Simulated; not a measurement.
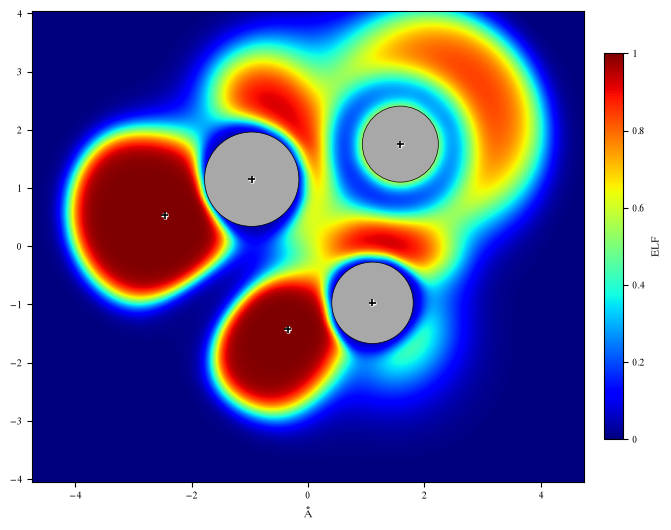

The ELF on a plane through atoms (crosses mark nuclei in the plane; grey discs cover the cores).

Computed with an electronic-structure code, isolated molecule in a Gaussian basis; Kohn-Sham density functional theory, functional PBE0.

Candidates:
A. AlH$_{4}$SiSn (doublet)
B. C$_{3}$H$_{3}$FO$_{2}$Sn
C. CH$_{3}$BCl$_{2}$Ga (charge +1)

Question: Which system is this?

Answer: Candidate A: AlH$_{4}$SiSn on the plane of atoms Sn3, Si2 and H7, which holds Al, Si, Sn and H. Al–Sn (2.62 Å): the ELF peaks at about 0.75 between the atoms. Si–Sn (2.77 Å): the ELF peaks at about 0.90 between the atoms (a shared electron pair).

Timing: 3 timed runs behind this took 6.3 to 23 s of wall time each, on 1 to 2 threads of Intel Xeon 6975P-C (Granite Rapids) or Intel Xeon Platinum 8488C (Sapphire Rapids). Shared hosts; development build.
